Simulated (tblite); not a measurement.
## Run report: SiCl3O, geometry relaxation (part 1 of 2)

SiCl3O, multiplicity 2, SMILES [O][Si](Cl)(Cl)Cl, computed with GFN2-xTB, U-SCC (tblite 0.8.0).

The geometry comes from this level: PBE0-D4/def2-TZVP.

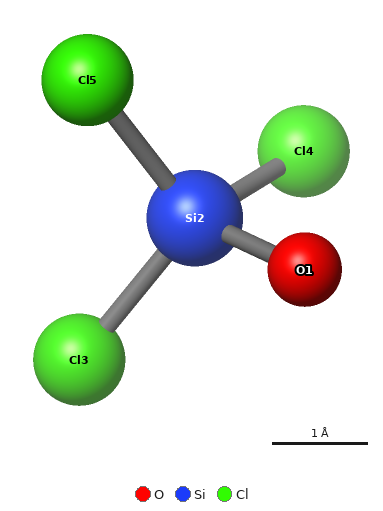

Figure 1. The starting structure (ball-and-stick view, seen at a tilt; atoms are numbered from 1 in the order of the input).

## Summary

- outcome: converged
- total energy: −19.523474 hartree
- basis functions: 40
- largest force: 0.001 eV/Å
- dipole moment: 2.56 D
- hardware: 1 thread of Intel Xeon @ 2.70GHz, 189 GiB of memory available, shared host
- wall time: 1.7 s
- peak memory: 0.081 GiB

## Input file (run.py)
```python
import json
import numpy as np
from tblite.interface import Calculator
from tblite.interface import symbols_to_numbers
from scipy.optimize import minimize

symbols = list(map(str, np.loadtxt("input.xyz", skiprows=2, usecols=0, dtype=str, ndmin=1)))
numbers = np.array(symbols_to_numbers(symbols))
positions = np.loadtxt("input.xyz", skiprows=2, usecols=(1, 2, 3), ndmin=2) / 0.5291772

tb = Calculator("GFN2-xTB", numbers, positions, charge=0, uhf=1)
tb.set("verbosity", 0)
tb.set("accuracy", 0.01)
tb.add("spin-polarization", 1.0)
last, frames, energies, grads = [None], [], [], []

def fun(x):
    tb.update(x.reshape(-1, 3))
    last[0] = tb.singlepoint(last[0])
    return float(last[0].get('energy')), last[0].get('gradient').ravel()

def show(x):
    e, g = fun(x)
    frames.append(x.reshape(-1, 3).tolist())
    energies.append(e)
    grads.append(g.reshape(-1, 3).tolist())
    print(f"{len(energies) - 1:4d} {e:16.9f} {np.abs(g).max():12.3e} {np.linalg.norm(g):12.3e}")

print("step      energy/Eh       max grad     grad norm")
show(positions.ravel())
opt = minimize(fun, positions.ravel(), jac=True, method="BFGS", callback=show, options={"gtol": 3e-05, "maxiter": 500})
print("converged:", opt.success, "-", opt.message)
fun(opt.x)
res = last[0]
final = opt.x.reshape(-1, 3)
print("final geometry (angstrom)")
for s, p in zip(symbols, final * 0.529177210903):
    print(f"{s:<2} {p[0]:12.6f} {p[1]:12.6f} {p[2]:12.6f}")
print(f"Total energy: {res.get('energy'):.8f} Eh")
eps = np.atleast_2d(res.get("orbital-energies")) * 27.211386
occ = np.atleast_2d(res.get("orbital-occupations"))
filled = occ.sum(axis=0) if eps.shape[0] == 1 else occ[0]
homo = np.nonzero(filled > 0.5)[0].max()
print("  MO   occupation   energy/eV")
for i in range(max(0, homo - 4), min(eps.shape[1], homo + 5)):
    print(f"{i + 1:4d} {filled[i]:10.4f} {eps[0, i]:12.4f}")
mu = res.get("dipole") * 2.541746
print(f"dipole: {np.linalg.norm(mu):.4f} D, components " + " ".join(f"{c:.4f}" for c in mu))
q = res.get("charges")
print("Charges:", " ".join(f"{s}{i + 1}={c:+.4f}" for i, (s, c) in enumerate(zip(symbols, q))))
out = {k: np.asarray(res.get(k)).tolist() for k in ("energy", "gradient", "charges", "dipole", "orbital-energies", "orbital-occupations")}
out.update(symbols=symbols, positions=(positions * 0.529177210903).tolist(), final=final.tolist(), frames=frames, step_energies=energies, grads=grads, success=bool(opt.success))
json.dump(out, open("results.json", "w"))
```

## File input.xyz
```
5
start geometry
O      0.815000    -1.070800     1.039300
Si     0.038600    -0.018800     0.041000
Cl    -1.536500     0.855600     0.950500
Cl    -0.542800    -1.265500    -1.438700
Cl     1.275600     1.425900    -0.633600
```

Launched with:
```bash
python run.py
```

## What the program printed
```
step      energy/Eh       max grad     grad norm
   0    -19.513684813    4.328e-02    8.862e-02
   1    -19.519891807    2.532e-02    4.699e-02
   2    -19.521384409    7.762e-03    1.252e-02
   3    -19.521544973    5.745e-03    1.115e-02
   4    -19.521799938    7.519e-03    1.253e-02
   5    -19.522129236    5.690e-03    1.053e-02
   6    -19.522269460    4.809e-03    7.923e-03
   7    -19.522378102    5.055e-03    8.362e-03
   8    -19.522553863    5.961e-03    1.068e-02
   9    -19.522826490    7.414e-03    1.293e-02
  10    -19.523125997    6.848e-03    1.167e-02
  11    -19.523257373    4.022e-03    6.141e-03
  12    -19.523288470    1.651e-03    2.993e-03
  13    -19.523301630    1.672e-03    3.202e-03
  14    -19.523323318    2.413e-03    4.055e-03
  15    -19.523356374    2.630e-03    4.551e-03
  16    -19.523386334    1.743e-03    3.625e-03
  17    -19.523400470    1.212e-03    2.668e-03
  18    -19.523412175    1.274e-03    2.521e-03
  19    -19.523423961    1.575e-03    2.791e-03
  20    -19.523433938    1.258e-03    2.362e-03
  21    -19.523438575    5.744e-04    1.213e-03
  22    -19.523439854    2.513e-04    5.197e-04
  23    -19.523440242    2.180e-04    5.235e-04
  24    -19.523440887    3.974e-04    7.464e-04
  25    -19.523442036    6.120e-04    1.072e-03
  26    -19.523444130    8.512e-04    1.476e-03
  27    -19.523447919    1.132e-03    1.972e-03
  28    -19.523454372    1.441e-03    2.545e-03
  29    -19.523462867    1.621e-03    2.935e-03
  30    -19.523467665    1.294e-03    2.339e-03
  31    -19.523473058    3.739e-04    6.632e-04
  32    -19.523473592    5.271e-05    1.096e-04
  33    -19.523473612    1.408e-05    2.487e-05
converged: True - Optimization terminated successfully.
final geometry (angstrom)
O      0.862791    -1.017003     1.144252
Si     0.120200    -0.144203     0.140662
Cl    -1.552173     0.830905     0.883663
Cl    -0.615496    -1.139408    -1.523099
Cl     1.234578     1.396109    -0.686979
Total energy: -19.52347361 Eh
  MO   occupation   energy/eV
  12     1.0000     -12.9424
  13     1.0000     -12.9424
  14     1.0000     -12.8659
  15     1.0000     -12.8658
  16     1.0000     -12.8623
  17     0.0000      -4.6734
  18     0.0000      -4.6729
  19     0.0000      -4.2920
  20     0.0000      -2.8306
dipole: 2.5606 D, components -1.2484 1.4671 -1.6870
Charges: O1=-0.3298 Si2=+0.5632 Cl3=-0.0778 Cl4=-0.0778 Cl5=-0.0778
```

## Trajectory as extended XYZ (Å, eV, eV/Å), 34 frames, from step=0 to step=33
```
5
Properties=species:S:1:pos:R:3:forces:R:3 step=0 energy=-530.99442
O     0.8150   -1.0708    1.0393   -1.4349   1.9778  -1.8320
Si    0.0386   -0.0188    0.0410    1.6421  -1.9131   2.2255
Cl   -1.5365    0.8556    0.9505   -0.0727   0.0209  -0.0317
Cl   -0.5428   -1.2655   -1.4387   -0.1367  -0.1226  -0.2873
Cl    1.2756    1.4259   -0.6336    0.0022   0.0370  -0.0746
5
Properties=species:S:1:pos:R:3:forces:R:3 step=1 energy=-531.16332
O     0.8002   -1.0505    1.0205   -0.6675   0.9756  -0.8316
Si    0.0555   -0.0385    0.0639    0.9380  -1.0080   1.3021
Cl   -1.5373    0.8558    0.9502   -0.0723   0.0484  -0.0649
Cl   -0.5442   -1.2668   -1.4417   -0.1643  -0.0731  -0.3182
Cl    1.2756    1.4263   -0.6344   -0.0339   0.0570  -0.0873
5
Properties=species:S:1:pos:R:3:forces:R:3 step=2 energy=-531.20393
O     0.7925   -1.0392    1.0109    0.0509   0.0197   0.0985
Si    0.0663   -0.0501    0.0788    0.2500  -0.1260   0.3991
Cl   -1.5381    0.8564    0.9494   -0.0699   0.0658  -0.0871
Cl   -0.5461   -1.2676   -1.4453   -0.1722  -0.0282  -0.3162
Cl    1.2752    1.4269   -0.6354   -0.0587   0.0688  -0.0942
5
Properties=species:S:1:pos:R:3:forces:R:3 step=3 energy=-531.20830
O     0.7925   -1.0381    1.0113    0.2047  -0.1910   0.2954
Si    0.0701   -0.0525    0.0848    0.0775   0.0572   0.1588
Cl   -1.5390    0.8572    0.9483   -0.0588   0.0616  -0.0958
Cl   -0.5483   -1.2680   -1.4494   -0.1534   0.0123  -0.2682
Cl    1.2745    1.4278   -0.6366   -0.0701   0.0599  -0.0902
5
Properties=species:S:1:pos:R:3:forces:R:3 step=4 energy=-531.21524
O     0.7957   -1.0396    1.0164    0.2788  -0.3024   0.3866
Si    0.0763   -0.0548    0.0950   -0.0548   0.1366  -0.0478
Cl   -1.5411    0.8592    0.9454   -0.0293   0.0428  -0.1096
Cl   -0.5535   -1.2682   -1.4588   -0.1047   0.0921  -0.1532
Cl    1.2724    1.4299   -0.6396   -0.0900   0.0309  -0.0761
5
Properties=species:S:1:pos:R:3:forces:R:3 step=5 energy=-531.22420
O     0.8043   -1.0454    1.0295    0.2110  -0.2288   0.2926
Si    0.0864   -0.0579    0.1118   -0.0933   0.0514  -0.1477
Cl   -1.5448    0.8631    0.9388    0.0271   0.0019  -0.1282
Cl   -0.5635   -1.2669   -1.4760   -0.0246   0.2036   0.0291
Cl    1.2675    1.4335   -0.6456   -0.1201  -0.0281  -0.0458
5
Properties=species:S:1:pos:R:3:forces:R:3 step=6 energy=-531.22802
O     0.8111   -1.0505    1.0398    0.0888  -0.0702   0.1328
Si    0.0923   -0.0604    0.1214   -0.0323  -0.0920  -0.0915
Cl   -1.5466    0.8654    0.9331    0.0577  -0.0233  -0.1316
Cl   -0.5699   -1.2634   -1.4861    0.0159   0.2473   0.1167
Cl    1.2630    1.4353   -0.6498   -0.1301  -0.0618  -0.0264
5
Properties=species:S:1:pos:R:3:forces:R:3 step=7 energy=-531.23097
O     0.8172   -1.0547    1.0492   -0.0066   0.0574   0.0095
Si    0.0972   -0.0643    0.1286    0.0233  -0.2010  -0.0322
Cl   -1.5473    0.8669    0.9268    0.0720  -0.0378  -0.1248
Cl   -0.5748   -1.2574   -1.4927    0.0382   0.2599   0.1607
Cl    1.2577    1.4359   -0.6535   -0.1269  -0.0786  -0.0132
5
Properties=species:S:1:pos:R:3:forces:R:3 step=8 energy=-531.23575
O     0.8260   -1.0601    1.0631   -0.1043   0.1911  -0.1159
Si    0.1042   -0.0728    0.1380    0.0802  -0.3065   0.0308
Cl   -1.5472    0.8685    0.9158    0.0770  -0.0484  -0.1034
Cl   -0.5811   -1.2447   -1.4994    0.0554   0.2505   0.1879
Cl    1.2480    1.4355   -0.6590   -0.1083  -0.0865   0.0006
5
Properties=species:S:1:pos:R:3:forces:R:3 step=9 energy=-531.24317
O     0.8388   -1.0669    1.0834   -0.1861   0.3049  -0.2202
Si    0.1142   -0.0892    0.1499    0.1257  -0.3812   0.0849
Cl   -1.5454    0.8699    0.8975    0.0643  -0.0496  -0.0590
Cl   -0.5893   -1.2206   -1.5052    0.0611   0.2023   0.1807
Cl    1.2315    1.4332   -0.6671   -0.0649  -0.0763   0.0135
5
Properties=species:S:1:pos:R:3:forces:R:3 step=10 energy=-531.25132
O     0.8529   -1.0724    1.1065   -0.1907   0.3151  -0.2249
Si    0.1253   -0.1137    0.1606    0.1257  -0.3521   0.0963
Cl   -1.5412    0.8701    0.8739    0.0233  -0.0290   0.0071
Cl   -0.5968   -1.1857   -1.5062    0.0383   0.0993   0.1034
Cl    1.2098    1.4281   -0.6763    0.0034  -0.0332   0.0181
5
Properties=species:S:1:pos:R:3:forces:R:3 step=11 energy=-531.25490
O     0.8571   -1.0719    1.1143   -0.0860   0.1835  -0.0866
Si    0.1288   -0.1281    0.1617    0.0571  -0.2068   0.0275
Cl   -1.5381    0.8691    0.8635   -0.0126  -0.0012   0.0437
Cl   -0.5980   -1.1672   -1.5016   -0.0012   0.0145   0.0030
Cl    1.2000    1.4245   -0.6794    0.0426   0.0100   0.0124
5
Properties=species:S:1:pos:R:3:forces:R:3 step=12 energy=-531.25574
O     0.8561   -1.0694    1.1135    0.0074   0.0662   0.0369
Si    0.1283   -0.1320    0.1593   -0.0110  -0.0849  -0.0495
Cl   -1.5373    0.8685    0.8634   -0.0205   0.0093   0.0472
Cl   -0.5969   -1.1644   -1.4987   -0.0221  -0.0135  -0.0442
Cl    1.1997    1.4237   -0.6789    0.0462   0.0230   0.0095
5
Properties=species:S:1:pos:R:3:forces:R:3 step=13 energy=-531.25610
O     0.8551   -1.0674    1.1123    0.0447   0.0186   0.0860
Si    0.1272   -0.1329    0.1570   -0.0402  -0.0311  -0.0821
Cl   -1.5375    0.8683    0.8654   -0.0154   0.0087   0.0410
Cl   -0.5963   -1.1656   -1.4981   -0.0278  -0.0160  -0.0552
Cl    1.2015    1.4239   -0.6781    0.0387   0.0198   0.0103
5
Properties=species:S:1:pos:R:3:forces:R:3 step=14 energy=-531.25669
O     0.8542   -1.0641    1.1118    0.0741  -0.0206   0.1241
Si    0.1255   -0.1351    0.1532   -0.0631   0.0244  -0.1029
Cl   -1.5380    0.8682    0.8685   -0.0017   0.0032   0.0284
Cl   -0.5960   -1.1672   -1.4982   -0.0327  -0.0154  -0.0637
Cl    1.2043    1.4245   -0.6768    0.0234   0.0083   0.0141
5
Properties=species:S:1:pos:R:3:forces:R:3 step=15 energy=-531.25759
O     0.8543   -1.0586    1.1140    0.0840  -0.0386   0.1352
Si    0.1232   -0.1406    0.1472   -0.0704   0.0769  -0.0971
Cl   -1.5388    0.8683    0.8725    0.0244  -0.0100   0.0077
Cl   -0.5968   -1.1682   -1.5000   -0.0358  -0.0127  -0.0684
Cl    1.2080    1.4255   -0.6753   -0.0022  -0.0155   0.0226
5
Properties=species:S:1:pos:R:3:forces:R:3 step=16 energy=-531.25841
O     0.8567   -1.0523    1.1206    0.0508  -0.0090   0.0868
Si    0.1218   -0.1495    0.1415   -0.0450   0.0896  -0.0478
Cl   -1.5392    0.8685    0.8751    0.0536  -0.0280  -0.0130
Cl   -0.5997   -1.1666   -1.5045   -0.0315  -0.0078  -0.0589
Cl    1.2103    1.4263   -0.6743   -0.0279  -0.0448   0.0328
5
Properties=species:S:1:pos:R:3:forces:R:3 step=17 energy=-531.25879
O     0.8594   -1.0495    1.1264    0.0091   0.0312   0.0272
Si    0.1221   -0.1547    0.1403   -0.0152   0.0623  -0.0049
Cl   -1.5388    0.8685    0.8746    0.0614  -0.0359  -0.0180
Cl   -0.6025   -1.1640   -1.5085   -0.0218  -0.0022  -0.0397
Cl    1.2097    1.4261   -0.6742   -0.0334  -0.0554   0.0354
```
